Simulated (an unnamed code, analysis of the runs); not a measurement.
# Scatterers in a linear Cu chain, part 3 of 5

Wanted: T(E), conductance and thermopower of the chain with each of a few defects.

unnamed code; DFT PBE, plane waves, PAW; relaxation of a chain's period (the session's first sound run).

So far, conductance of the lead as this run defines it (G₀): step 3 (the perfect wire) 1.10.

### Step 5. Transmission between the leads, 15 atoms

This step: DFT PBE, plane waves, PAW; transmission of a junction in a chain (unnamed code).

The cell is now read as a scatterer between two semi-infinite leads, named by two sites one period apart. The scattering states in its self-consistent potential are matched to the leads' states at each energy. One point across is taken, as for a wire in vacuum.

The input, input.yaml:

```yaml
crystal:
  lattice:
    - [7.5, 0.0, 0.0]
    - [0.0, 7.5, 0.0]
    - [0.0, 0.0, 31.4247504673]
  atoms:
    - { symbol: Cu, position: [0.5, 0.5, 0.0] }
    - { symbol: Cu, position: [0.5, 0.5, 0.073271374] }
    - { symbol: Cu, position: [0.5, 0.5, 0.146542748] }
    - { symbol: Cu, position: [0.5, 0.5, 0.219814123] }
    - { symbol: Cu, position: [0.5, 0.5, 0.2913320795] }
    - { symbol: Cu, position: [0.5, 0.5, 0.3636538132] }
    - { symbol: Cu, position: [0.5, 0.5, 0.4351855452] }
    - { symbol: Cu, position: [0.5, 0.5, 0.5647931691] }
    - { symbol: Cu, position: [0.5, 0.5, 0.6363301712] }
    - { symbol: Cu, position: [0.5, 0.5, 0.7086621131] }
    - { symbol: Cu, position: [0.5, 0.5, 0.780185877] }
    - { symbol: Cu, position: [0.5, 0.5, 0.853457252] }
    - { symbol: Cu, position: [0.5, 0.5, 0.926728626] }
    - { symbol: H, position: [0.5, 0.5, 0.4864500682] }
    - { symbol: H, position: [0.5, 0.5, 0.5135233364] }
kpoints:
  mp_grid: { grid: [1, 1, 4] }
scf:
  occupations: { method: fermi_dirac, width: 0.05 }
hamiltonian:
  xc: pbe
output:
  transmission:
    e_range: [-2, 2]
    de: 0.035
    kmesh: [1, 1]
    reduced_basis: true
    leads: [[12, 0]]
  dos: { projected: true, e_range: [-4, 3] }
  write_potential: true
  write_density: true
  volumetric_format: npy
  elf: true
```

Launch:

```
dft run input.yaml --threads 4 --pin off --max-ram 8192MiB --backend cpu --events-out ev --progress --plain --runs-dir out
```

Numbers of over 12 decimals in the logs are rounded to 6 here.

The program printed:

```text
Warning: the atoms were moved onto the symmetric positions of the space group found under crystal.symmetry.tolerance 1.0e-5 (fractional; no operation is sought that the atoms, as they stand in a round, miss by more than twice it, and no atom is moved by as much as it), and the run uses the moved positions. Before a round's move an operation carried an atom to 5.44e-4 Å from where it should land, the largest such dist [...]
[...]
Crystal: 15 atoms, lattice volume = 1767.642 Å³
Basis set: ecut = 420 eV, 34561 PW (Γ)
Bands: 150, of which v1, the nominal top of the filled ones, is band 125 counted from 1 (124 counted from 0)
Symmetry: 16 space group operations
[...]
k-points: 3 of 4
[...]
SCF iter   1: F=—  HF=-86132.661925 eV  |F-HF|=—  |Δ(HF+E_count)|=         —  Δρ=2.85e-3  dr2=1.90e-1  ethr=1.77e-3  ⟨swp⟩=7.0  Hψ=1889  notcnv=0  defer=16
[...]
SCF iter  16: F=-86132.664632 eV  HF=-86132.664632 eV  |F-HF|=6.59e-8  |Δ(HF+E_count)|=   2.00e-8  Δρ=1.68e-6  dr2=5.40e-8  ethr=4.02e-11  ⟨swp⟩=11.0  Hψ=1969  notcnv=0
SCF 1 converged in 16 iterations: F = -86132.664632 eV  dr2 = 5.40e-8
[...]
transmission: 39 of 234 steps passed
transmission: 78 of 234 steps passed
[...]
transmission: 234 of 234 steps passed
WARN: The output density's exchange-correlation potential varies sharply where the density is thin. Do not read a vacuum level from v_tot or v_xc, or from such a field of the output density. On a cell that repeats whose density bears no net charge and no dipole along the vacuum's axis use v_es (v_loc + v_h of the components); under efield.dipole_correction with no amplitude use v_es + v_field, which holds any externa [...]
SCF converged after 16 iterations
Free energy (F): -86132.664632 eV
[...]
Internal energy: -86132.497757 eV  (E = F + TS)
E sigma→0 (E₀):  -86132.581194 eV
Entropy (-TS):   -0.166875 eV (-11.125 meV/atom)
Fermi energy:    -3.270004 eV
[...]
--- Band table (eV) ---
  k-point 0: bands = [... 121 lower, -3.4265, -3.3693, -3.3693, -3.2839, -3.1138, -2.1150, -1.9345, -0.4421, ... 21 higher]
  k-point 1: bands = [... 121 lower, -3.4261, -3.3837, -3.3704, -3.3704, -2.9701, -2.3722, -1.6435, -0.8335, ... 21 higher]
  k-point 2: bands = [... 121 lower, -3.4457, -3.4240, -3.3716, -3.3716, -2.7991, -2.5881, -1.3134, -1.1818, ... 21 higher]
--- Transmission ---
  basis      : 497 plane waves across, 39 finite elements along
  points     : 1, standing for a mesh of 1 x 1
[...]
crystal 0  : Cu1, at the sites [12, 0], period 2.3025 Å, over 16.12 Å; its Hamiltonian steps by up to 28.2 meV: too much for a lead, lay more layers or, if its atoms are ordered, name the step of that order
[...]
filled         : 24.6 meV over the level at which it is neutral
    channels       : 1.000000e0 a spin
[...]
junction   : crystal 0 to crystal 0, 0.45 to 29.58 Å
    transmission   : 6.286025e-1 a spin
    error estimate : 3.729242e-5 a spin from the reduction of the transverse basis, at the most 1.085545e-3 at -0.635000 eV
    conductance    : 8.7237e13 S/m² at 300 K (8.8605e13 on every other energy)
    error estimate : 1.6 % from the energy spacing and 0.0 % from band edges of the leads and from resonances (wavevectors taken as independent; lower de), 0.0 % from the reduction of the transverse basis, 1.5 % from the steps of its leads' Hamiltonians or their offsets (lay more layers), 0.5 % from the distance to neutral
    resistance     : 5.3938e-3 Ω µm² beyond half of each lead's own
```

It took 66 s on 4 threads of Arm Neoverse V1, shared host; peak memory 3.5 GiB; 4.1 min of CPU time.

Numbers from this step:

```yaml
energy_at_zero_smearing: -86132.5812 eV
transmission_at_the_energy_nearest_the_fermi_level_one_spin: 0.6286
step_of_the_lead_s_hamiltonian: 28.2 meV
conductance_of_the_junction: 0.6333 G₀
```

Transmission, one spin against energy, zero at the Fermi level:

| energy (eV) | transmission, one spin |
| --- | --- |
| -2.000 | 0.939 |
| -1.790 | 0.913 |
| -1.615 | 0.935 |
| -1.475 | 0.990 |
| -1.405 | 0.942 |
| -1.195 | 0.776 |
| -1.055 | 0.779 |
| -0.985 | 0.413 |
| -0.810 | 0.593 |
| -0.600 | 0.867 |
| -0.390 | 0.819 |
| -0.215 | 0.853 |
| -0.005 | 0.629 |
| 0.205 | 0.658 |
| 0.415 | 0.693 |
| 0.590 | 0.726 |
| 0.800 | 0.771 |
| 1.010 | 0.815 |
| 1.185 | 0.847 |
| 1.395 | 0.878 |
| 1.605 | 0.902 |
| 1.815 | 0.921 |

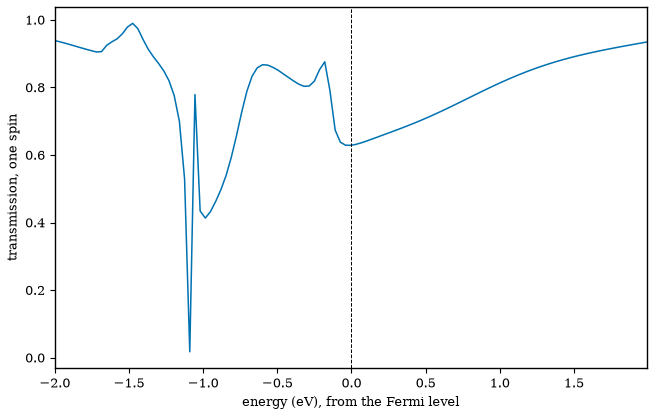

Transmission, one spin against energy.

The open channels of the lead, one spin by energy, zero at the Fermi level:

| energy (eV) | open channels of the lead, one spin |
| --- | --- |
| -2.000 | 1 |
| -1.790 | 1 |
| -1.615 | 3 |
| -1.405 | 3 |
| -1.195 | 3 |
| -0.985 | 4 |
| -0.810 | 6 |
| -0.600 | 6 |
| -0.390 | 4 |
| -0.215 | 4 |
| -0.005 | 1 |
| 0.205 | 1 |
| 0.415 | 1 |
| 0.590 | 1 |
| 0.800 | 1 |
| 1.010 | 1 |
| 1.185 | 1 |
| 1.395 | 1 |
| 1.605 | 1 |
| 1.815 | 1 |

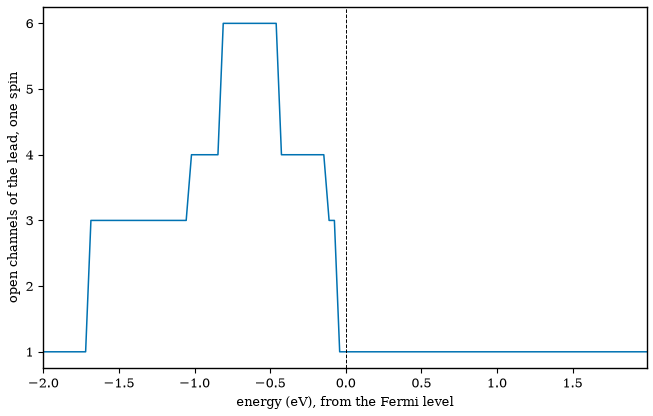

Open channels of the lead, one spin against energy.

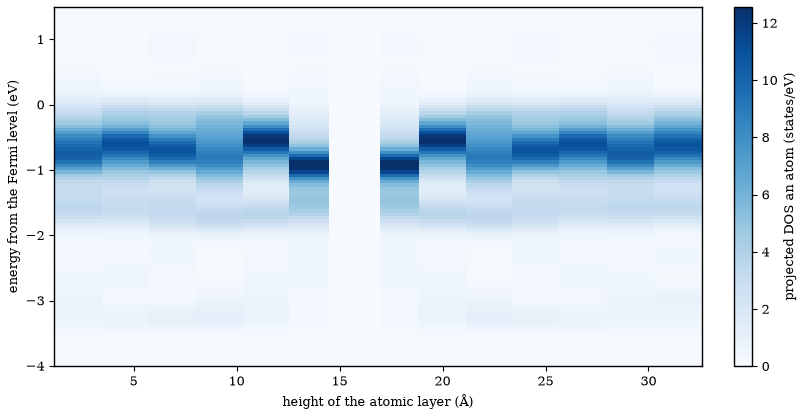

Projected DOS an atom over height of the atomic layer and energy from the Fermi level. Layers: Cu Cu Cu Cu Cu Cu H H Cu Cu Cu Cu Cu Cu Cu (hydrogen named only where alone); broadened by a Gaussian of 0.15 eV, since few k-points sample the long cell.

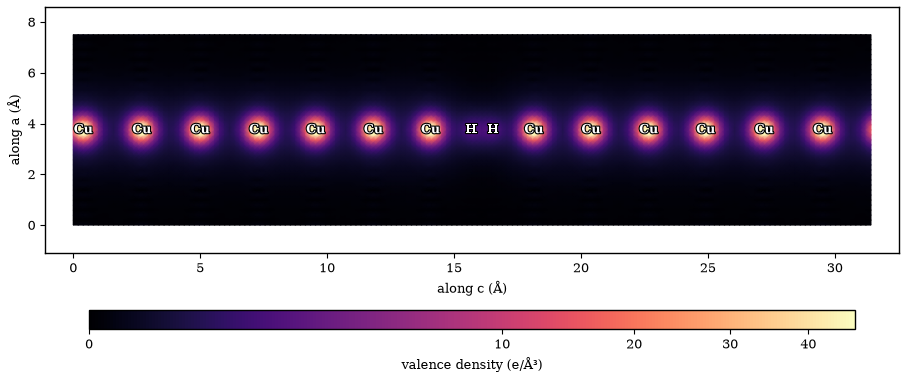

Valence density in the ca plane at fractional y = 0.500, with atoms of Cu and H within 0.2 Å of it. It is the smooth field of the valence electrons, not physical close to the nuclei. The colour scale is stretched toward low values.

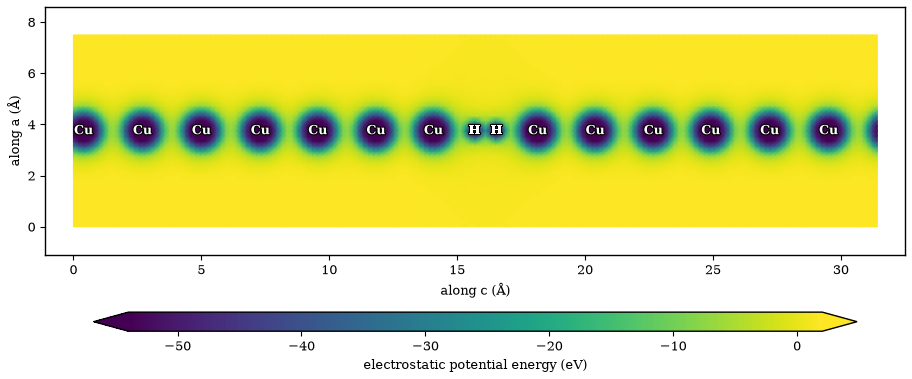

Electrostatic potential energy in the ca plane at fractional y = 0.500, with atoms of Cu and H within 0.2 Å of it. With pseudopotentials it is smooth inside the atoms' cores, unlike the true potential.

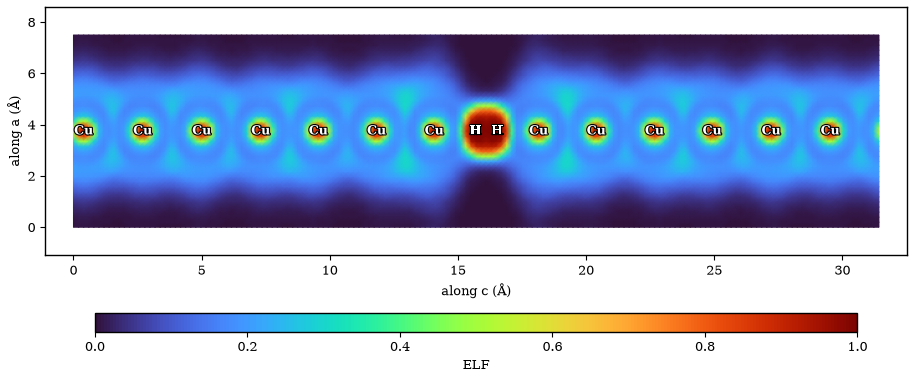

ELF in the ca plane at fractional y = 0.500, with atoms of Cu and H within 0.2 Å of it. It is the smooth field of the valence electrons, not physical close to the nuclei.

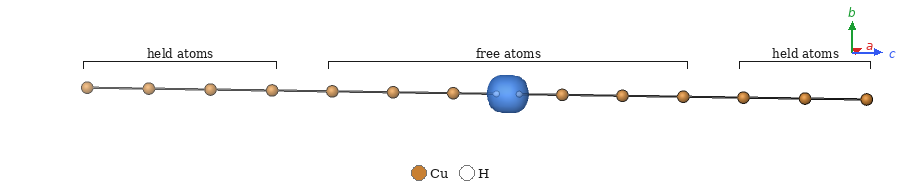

Surface of ELF = 0.85.

By hand: the program gives 8.7237 × 10^13 S/m² over the cell's cross-section of 56.25 Å² = 5.625 × 10^-19 m², so one cell conducts 4.907 × 10^-5 S. Divided by G0 = 2e²/h = 7.748 × 10^-5 S this is 0.633 G0, a resistance of 20.4 kΩ.

The conductance is 0.633 G₀, with 1 channel a spin open in the lead. The lead's Hamiltonian steps by 28.2 meV, which the program calls too much for a lead.

### Step 6. Landauer integrals, 15 atoms

This step: Landauer integrals over the computed T(E), interpolated linearly between its energies (analysis of the runs above).

Conductance and thermopower are moments of T(E) over the thermal window; sliding the window along E stands for a gate that leaves T(E) rigid.

Numbers from this step:

```
conductance at 300 K, interpolated from T(E) : 0.6338 G₀
thermopower at 300 K                         : 1.231 μV/K
Lorenz number over L0                        : 1.034
```

T(E) held rigid; rough near sharp steps of T(E). The conductance at 300 K by shift of the leads' level:

| shift of the leads' level (eV) | conductance at 300 K (G₀) |
| --- | --- |
| -1.50 | 0.972 |
| -1.25 | 0.825 |
| -1.00 | 0.462 |
| -0.75 | 0.703 |
| -0.50 | 0.850 |
| -0.25 | 0.824 |
| 0.00 | 0.634 |
| 0.25 | 0.665 |
| 0.50 | 0.709 |
| 0.75 | 0.760 |
| 1.00 | 0.813 |
| 1.25 | 0.858 |
| 1.50 | 0.891 |

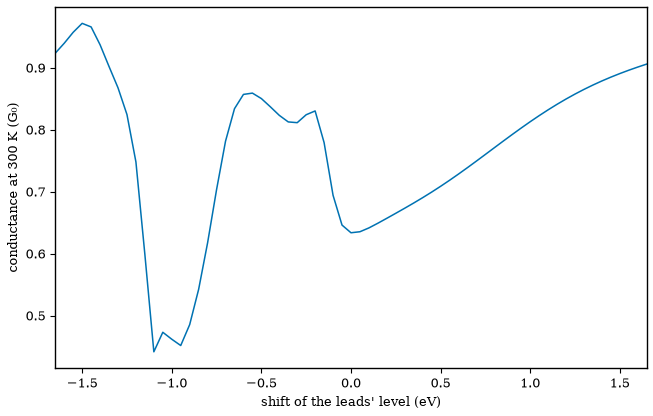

Conductance at 300 K, plotted against shift of the leads' level.

T(E) held rigid; rough near sharp steps of T(E). Thermopower at 300 K against shift of the leads' level:

| shift of the leads' level (eV) | thermopower at 300 K (μV/K) |
| --- | --- |
| -1.50 | -0.749 |
| -1.25 | 10.5 |
| -1.00 | 6.42 |
| -0.75 | -17.1 |
| -0.50 | 1.88 |
| -0.25 | -1.87 |
| 0.00 | 1.23 |
| 0.25 | -1.79 |
| 0.50 | -1.97 |
| 0.75 | -2.08 |
| 1.00 | -1.80 |
| 1.25 | -1.33 |
| 1.50 | -0.919 |

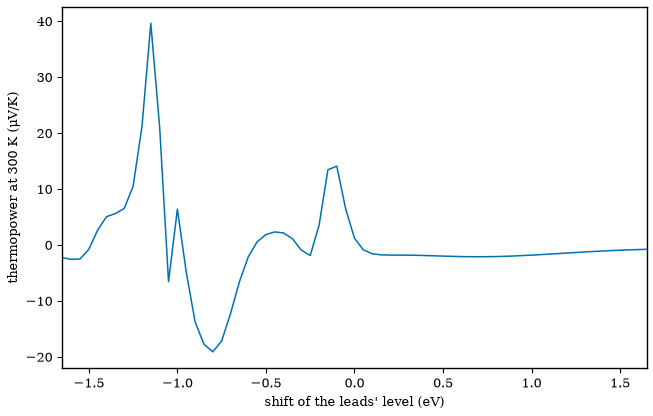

Thermopower at 300 K against shift of the leads' level.

The two levels move by half the bias each and T(E) is held rigid. The current from the zero-bias T(E) by bias:

| bias (V) | current from the zero-bias T(E) (μA) |
| --- | --- |
| 0.000 | 0 |
| 0.100 | 4.93 |
| 0.200 | 9.98 |
| 0.300 | 15.3 |
| 0.400 | 21.0 |
| 0.500 | 26.8 |
| 0.600 | 32.5 |
| 0.700 | 38.3 |
| 0.800 | 44.1 |
| 0.900 | 50.0 |
| 1.000 | 56.0 |
| 1.100 | 62.1 |
| 1.200 | 68.2 |
| 1.300 | 74.4 |
| 1.400 | 80.4 |
| 1.500 | 86.2 |
| 1.600 | 91.7 |
| 1.700 | 97.0 |
| 1.800 | 102 |
| 1.900 | 107 |
| 2.000 | 112 |

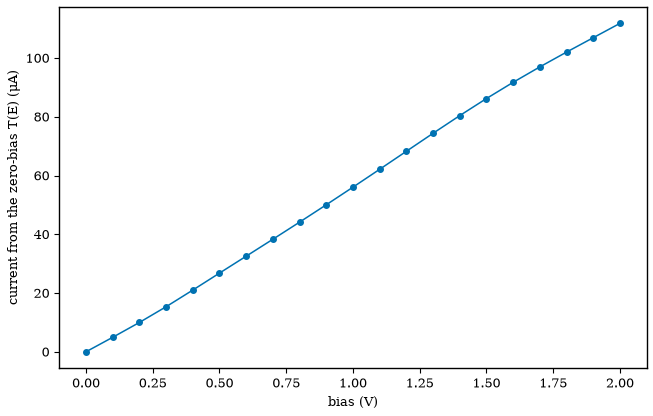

Current from the zero-bias T(E), plotted against bias.

By hand, Mott's formula: S = −(π²k²T/3e) d ln T/dE, and π²k²T/3e = 7.33 μV/K × eV at 300 K. The computed T is 0.638 at -0.075 eV and 0.636 at +0.065 eV, so d ln T/dE ≈ -0.0237 per eV and S ≈ 0.174 μV/K, against 1.23 from the integrals.

The thermopower is 1.23 μV/K. The Lorenz ratio is 1.03, where the Wiedemann-Franz law gives 1. Moving the level by up to 0.1 eV either way gives -1.5 to 14 μV/K.

[end of part 3 of 5]

[Logs are printed without paths, hosts, clocks, repeated set-up lines and the standing remarks that a program may print on its own settings, such as how far it seeks lower states.]

[Hosts, paths, dates, database ids (printed as entryN), source tags and the programs' standing remarks are cut or masked in the printed files.]
